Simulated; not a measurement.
# ZrB at fixed geometry

One self-consistent run on ZrB (a structure type of another compound, with these elements put in), nothing relaxed, to see gap or metal, charges, bonding, and the stress on the cell.

Method: DFT, PBE, no spin polarisation, plane waves, PAW.

## (1) The system as given

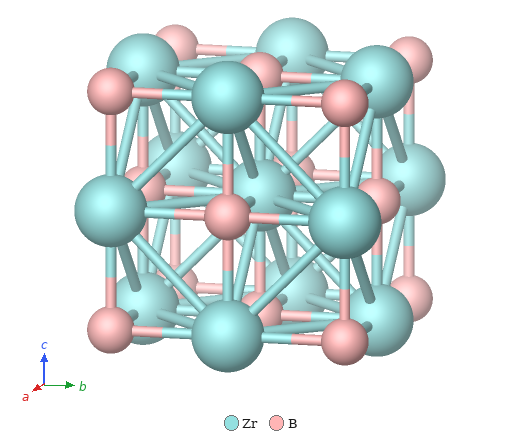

The cell, seen slightly off an axis (zirconium light teal, boron pink). The cell drawn here is the conventional one, which holds 4 of the cells typed in the input.

It takes space group Fm-3m (No. 225, cubic). Conventional cell: a = 4.470 Å, b = 4.470 Å, c = 4.470 Å, α = 90.00°, β = 90.00°, γ = 90.00°. Around Zr (site symmetry m-3m) lie 6 B at 2.23 Å. Around B (site symmetry m-3m) lie 6 Zr at 2.23 Å.

In its conventional cell, by symmetry (the run takes the cell typed in the input):

```cif
data_structure
_symmetry_space_group_name_H-M 'Fm-3m'
_symmetry_Int_Tables_number 225
_cell_length_a 4.4698
_cell_length_b 4.4698
_cell_length_c 4.4698
_cell_angle_alpha 90.000
_cell_angle_beta 90.000
_cell_angle_gamma 90.000
_cell_volume 89.30
loop_
_atom_site_label
_atom_site_type_symbol
_atom_site_symmetry_multiplicity
_atom_site_Wyckoff_symbol
_atom_site_fract_x
_atom_site_fract_y
_atom_site_fract_z
_atom_site_occupancy
Zr1 Zr 4 b 0.50000 0.00000 0.00000 1
B1 B 4 a 0.00000 0.00000 0.00000 1
```

Its first density is an earlier solution for the same cell, read from a checkpoint.

## (2) The calculation

Contents of input.yaml:

```yaml
crystal:
  lattice:
    - [0.0, 2.23489, 2.23489]
    - [2.23489, 0.0, 2.23489]
    - [2.23489, 2.23489, 0.0]
  atoms:
    - { symbol: Zr, position: [0.5, 0.5, 0.5] }
    - { symbol: B, position: [0.0, 0.0, 0.0] }
  symmetry: { tolerance: 0.0003 }
kpoints:
  mp_grid: { grid: [13, 13, 13], shift: [0, 0, 0] }
  band_path:
    path:
      - [0.0, 0.0, 0.0]
      - [0.5, 0.0, 0.5]
      - [0.625, 0.25, 0.625]
      - [0.375, 0.375, 0.75]
      - [0.0, 0.0, 0.0]
      - [0.5, 0.5, 0.5]
      - [0.5, 0.25, 0.75]
      - [0.5, 0.0, 0.5]
    npoints: 8
magnetization:
  spin_polarized: false
scf:
  occupations: { method: fermi_dirac }
  lower_state_search: "off"
  max_iter: 200
hamiltonian:
  pseudopotentials: { kind: paw }
  xc: pbe
basis:
  ecutwfc: 420
  fft_grid_basis: typed
output:
  forces: true
  stress: true
  eigenvalues: true
  bader: true
  populations: true
  elf: true
  write_potential: true
  volumetric_format: npy
  dos:
    e_range: [-12, 8]
    de: 0.05
    projected: { site_lists: { B: [B], Zr: [Zr] } }
checkpoint:
  read: saved_state
```

Standard output:

```text
Warning: checkpoint.read: basis.xc_grid differs: saved 1, current 2 (points along each axis for each point of the dense box; where the key is left out runs that use forces, runs that use the stress, dielectric runs by a finite field, finite-displacement phonons, runs of phonons.displacement_patterns under a GGA or a meta-GGA, phonons by method: dfpt, dielectric runs by the response, runs on support functions, runs on PAW files under a meta-GGA or a hybrid on one, runs at kind: all_electron or under a hybrid on a GGA, runs under a text's formulas of a gradient, and runs on PAW files that evaluate rPW86 or Becke's exchange or LYP's correlation can take a finer level, which can go by the root key accuracy; a number is taken as typed: the saved number, typed, holds this deck to the state's level, where the deck is accepted there); the SCF iterates at this deck's level from the saved density; a trajectory continued from that state goes on on another energy surface; basis.xc_grid: 1, typed and accepted, keeps it on the saved one
Warning: RAYON_NUM_THREADS=1 ignored (pool sized by the plan → 1); use --threads N
Engine: dft, x86_64-unknown-linux-gnu
Pseudopotentials: kind: paw
Pseudopotential: Zr, paw, valence charge 12, recommended cutoff 420 eV (normal), Zr.paw
Pseudopotential: B, paw, valence charge 3, recommended cutoff 420 eV (normal), B.paw
Functional definition: PBE
  parameter kappa = 0.804
  parameter beta = 0.06672455060314922
  exchange = pbe_x(kappa = kappa, mu = beta*pi^2/3)
  correlation = pbe_c(beta = beta)
Crystal: 2 atoms, lattice volume = 22.325 Å³
Basis set: ecut = 420 eV, 411 PW (Γ), exchange–correlation on 48×48×48 points (8 copies of the dense FFT grid, shifted against one another)
Bands: 12, of which v1, the nominal top of the filled ones, is band 8 counted from 1 (7 counted from 0)
Symmetry: 48 space group operations
Space group: Fm-3m (ITA 225), of the structure as read, at distance tolerance 8.4e-4 Å
k-points: 84 of 2197
Non-local potential: Zr, projectors of the file, l = 0: 3, l = 1: 2, l = 2: 2, l = 3: 2
Non-local potential: B, projectors of the file, l = 0: 2, l = 1: 2, l = 2: 1
PAW form: soft (Blöchl's): semilocal exchange-correlation on the pseudo side does not see the compensation charge
PAW one-centre angular grid: Zr, 590 points (default); XC on 64 Gauss nodes
PAW one-centre angular grid: B, 110 points (default); XC on 64 Gauss nodes
Initial density: read from a saved state, or passed on in memory by an earlier SCF of this step, an earlier step, the calling program or the single point that the run made first
Initial wavefunctions: pseudopotential atomic-orbital guess
Functional: x = pbe(κ = 0.804, μ = 0.2195149727645171), c = pbe(β = 0.06672455060314922)
iter 1 solved again at ethr=5.59e-7 eV; its pass at ethr=3.10e-3 eV (dr2=8.39e-5 eV) is discarded
SCF iter   1: F=—  HF=-4339.200234 eV  |F-HF|=—  |Δ(HF+E_count)|=         —  Δρ=9.01e-4  dr2=7.73e-5  ethr=5.59e-7  ⟨swp⟩=2.4  Hψ=7537  notcnv=0
preconditioner: auto → none  [metal: Δε(μ)=0.075 eV  Ē_g=18.857 eV  σ=0.100 eV  W_gap=0.18  n_scr=8 (ndim 8)  ℏωp=28.3 eV  f_vac=0.000  D(μ)=0.95/eV (n_scr^D=8)]
SCF iter   2: F=—  HF=-4339.200254 eV  |F-HF|=—  |Δ(HF+E_count)|=   2.04e-5  Δρ=3.97e-4  dr2=1.27e-5  ethr=5.16e-7  ⟨swp⟩=2.7  Hψ=1401  notcnv=0
SCF iter   3: F=—  HF=-4339.200263 eV  |F-HF|=—  |Δ(HF+E_count)|=   9.19e-6  Δρ=1.30e-4  dr2=2.09e-6  ethr=8.43e-8  ⟨swp⟩=2.3  Hψ=1228  notcnv=0
SCF iter   4: F=-4339.200264 eV  HF=-4339.200264 eV  |F-HF|=1.01e-8  |Δ(HF+E_count)|=   5.28e-7  Δρ=1.30e-5  dr2=6.67e-9  ethr=6.67e-10  ⟨swp⟩=6.3  Hψ=5897  notcnv=0
SCF 1 converged in 4 iterations: F = -4339.200264 eV  dr2 = 6.67e-9
NSCF: frozen V_eff on 57 k-points
SCF converged after 4 iterations
Free energy (F): -4339.200264 eV
Harris-Foulkes:  -4339.200264 eV  (|F-HF|=1.01e-8)
Internal energy: -4339.167579 eV  (E = F + TS)
E sigma→0 (E₀):  -4339.183922 eV
Entropy (-TS):   -0.032684 eV (-16.342 meV/atom)
Fermi energy:    16.615635 eV
--- Per-component energies (eV) ---
  E_band       = -8.255216
  E_kinetic    = 397.302769
  E_local      = -503.235794  (includes V_loc(G=0)·N_el)
  E_nonlocal   = 93.809407
  E_hartree    = 162.332391
  E_xc         = -199.530517
  E_vxc        = -236.732753  (∫ρ·V_xc dr)
  E_paw        = -3033.528249  (= ΣΔE_a)
  E_vpaw       = -84.064101  (= ΣTr[D̂ρ^β])
  E_aug_tail   = 0.000024  (compensation charges beyond the density's cutoff)
  E_ewald      = -1256.317612
  E_smearing   = -0.032684  (= −TS)
  E_closure    = 0.000000  (closes the sum)
  Σ components = -4339.200264   (vs F -4339.200264, Δ=0.00e0)
--- Forces (eV/Å), atoms counted from 1 ---
  atom   1  Zr     0.00000000    -0.00000000     0.00000000
  atom   2  B     -0.00000000    -0.00000000    -0.00000000
  max |Σ_I F_I| component: 3.90e-29 eV/Å
--- Stress (GPa, compression-positive) ---
       74.879523      -0.000000       0.000000
       -0.000000      74.879523       0.000000
       -0.000000      -0.000000      74.879523
  P = ⅓ Tr σ = 74.8795 GPa (748.795 kbar)
--- Band table (eV; the first three rows and the last of 84) ---
  k-point 0: bands = ["-29.7193", "-7.3405", "-7.3405", "-7.3405", "8.1262", "18.5873", "18.5873", "18.5873", "20.6797", "20.6797", "20.6797", "20.6973"]
  k-point 1: bands = ["-29.7079", "-7.4309", "-7.3483", "-7.3483", "8.3184", "18.0498", "18.4762", "18.4762", "19.4719", "19.4719", "20.9749", "22.3822"]
  k-point 2: bands = ["-29.6764", "-7.6744", "-7.3696", "-7.3696", "8.8566", "17.0144", "17.5625", "17.5625", "19.5671", "19.5671", "21.4129", "24.2776"]
  k-point 83: bands = ["-29.4504", "-8.2983", "-8.1813", "-7.8291", "10.9917", "15.2668", "15.6406", "16.0527", "21.9822", "22.6351", "24.5632", "26.3044"]
--- Löwdin populations: 2 sites ---
  site symbol       q [e]
     0     Zr     11.5197
     1      B      3.4559
  spilling = 0.001622 (of n_electrons = 15.000000)
--- Bader charges: 2 sites ---
  site symbol  charge [e]  shift [e]
     0     Zr      1.3490     0.0025
     1      B     -1.3491     0.0025
  estimated error of the sums over rays = 7.9e-4 e
```

It took 9.6 s on 1 thread of an x86-64 CPU, shared host; peak memory 0.38 GiB.

## (3) Forces and stress

All forces vanish by the symmetry of the sites.

Principal stresses (compression positive): 74.88, 74.88, 74.88 GPa; their mean, the pressure, is 74.88 GPa.

## (4) Band structure

Levels near the Fermi level at the path's corners (eV):

| point | band 6 | band 7 | band 8 | band 9 | band 10 | band 11 |
| --- | --- | --- | --- | --- | --- | --- |
| Γ | 1.97 | 1.97 | 1.97 | 4.06 | 4.06 | 4.06 |
| X | -1.51 | 0.22 | 2.96 | 2.96 | 6.17 | 7.88 |
| U | -1.84 | -0.42 | 0.31 | 3.54 | 6.79 | 8.24 |
| K | -1.84 | -0.42 | 0.31 | 3.54 | 6.79 | 8.24 |
| Γ | 1.97 | 1.97 | 1.97 | 4.06 | 4.06 | 4.06 |
| L | -3.01 | -1.71 | -1.71 | 6.49 | 6.49 | 8.39 |
| W | -1.09 | -0.88 | -0.88 | 5.76 | 5.76 | 7.89 |
| X | -1.51 | 0.22 | 2.96 | 2.96 | 6.17 | 7.88 |

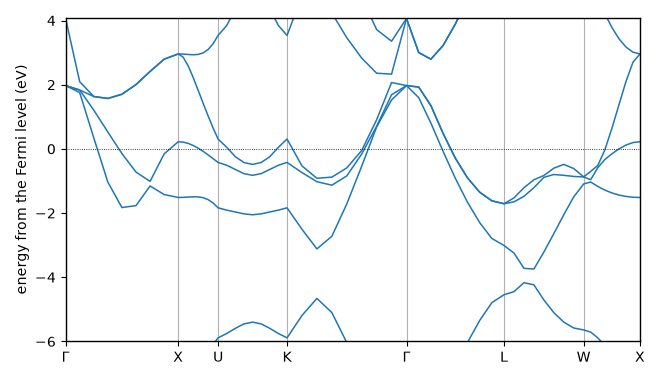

Bands along the path (those far from the Fermi level are not drawn).

## (5) Total and projected density of states

States per cell by energy window, from dos.tsv and pdos.tsv (tetrahedra; eV from the Fermi level):

| from | to | total | B s | B p | Zr s | Zr d |
| --- | --- | --- | --- | --- | --- | --- |
| -8.0 | -7.0 | 0.11 | 0.03 | 0.01 | 0.06 | 0.00 |
| -7.0 | -6.0 | 0.52 | 0.17 | 0.03 | 0.12 | 0.17 |
| -6.0 | -5.0 | 0.93 | 0.35 | 0.05 | 0.11 | 0.37 |
| -5.0 | -4.0 | 0.43 | 0.16 | 0.05 | 0.04 | 0.16 |
| -4.0 | -3.0 | 0.29 | 0.05 | 0.09 | 0.02 | 0.12 |
| -3.0 | -2.0 | 0.83 | 0.06 | 0.32 | 0.06 | 0.37 |
| -2.0 | -1.0 | 1.23 | 0.04 | 0.44 | 0.03 | 0.68 |
| -1.0 | 0.0 | 2.66 | 0.06 | 1.10 | 0.02 | 1.34 |
| 0.0 | 1.0 | 0.65 | 0.01 | 0.29 | 0.00 | 0.33 |
| 1.0 | 2.0 | 0.32 | 0.00 | 0.15 | 0.00 | 0.16 |
| 2.0 | 3.0 | 0.43 | 0.01 | 0.17 | 0.00 | 0.24 |

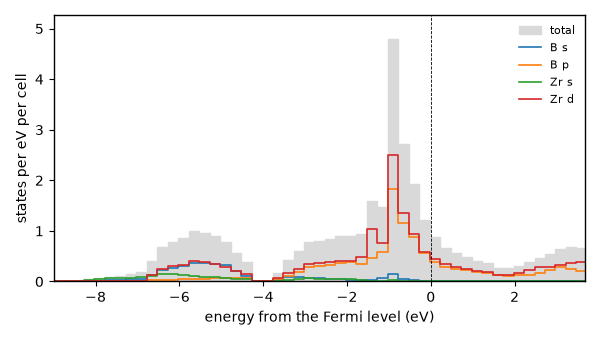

Total and projected density of states, in bins of 0.25 eV.

## (6) How the electrons are shared

By element, from the tables in the log (a charge is positive for electrons lost):

| element | atoms | Bader charge (e) | Bader volume (Å³) | Löwdin charge (e) |
| --- | --- | --- | --- | --- |
| Zr | 1 | +1.35 | 11.4 | +0.48 |
| B | 1 | -1.35 | 10.9 | -0.46 |

Löwdin charges rest on a small set of atomic orbitals that misses 0.2 % of the electrons, so they need not add up to the cell's charge and can differ from Bader's even in sign.

## (7) Fields in real space

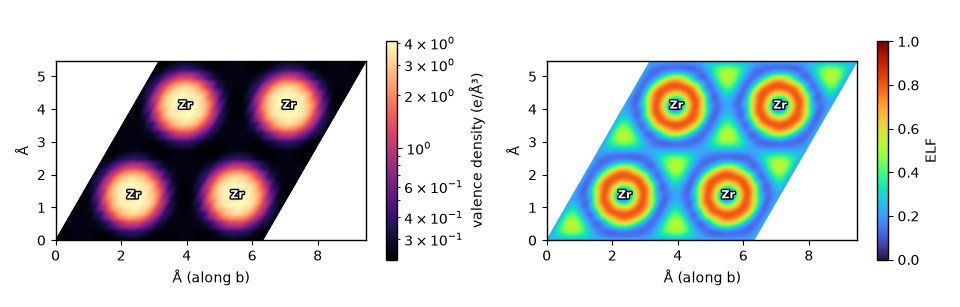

Valence density (left, log scale) and ELF (right) in the plane spanned by b and c at height 0.500 along a (axes of the input's cell); atoms within 0.2 Å are lettered, 2×2 cells. Near the nuclei they are pseudo-fields.

Along short contacts, where the density is least:

| contact | length (Å) | minimum at (fraction) | density (e/Å³) | ELF |
| --- | --- | --- | --- | --- |
| Zr1–B2 | 2.235 | 0.55 | 0.513 | 0.36 |

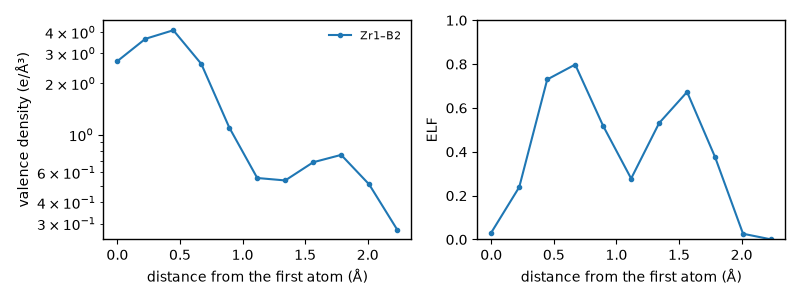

Smooth valence density and ELF along the contacts, at tenths of each length.

## (8) Outcome

```
                                                 quantity                value
                                            largest force           0.000 eV/Å
                                                 pressure             74.9 GPa
           formation energy (elements from separate runs)         0.28 eV/atom
                                                character                metal
density of states, mean within 0.25 eV of the Fermi level    1 per eV per cell
                                            Bader charges  Zr +1.35, B -1.35 e
```

**Reading.** Bands cross the Fermi level: a metal; within 0.25 eV of the Fermi level the density of states averages 1 per eV per cell, mostly Zr d (49 %) and B p (45 %). By Bader's partition Zr gives up most (+1.35 e) and B takes most (-1.35 e). Against the elements' reference phases (Zr hcp, alpha-rhombohedral (B12); separate runs with the same functional) the formation energy is 0.28 eV per atom, so at this geometry it is not bound against them. At 74.9 GPa the cell is compressed and would expand.

Limits of this run: atoms or cell far from equilibrium.
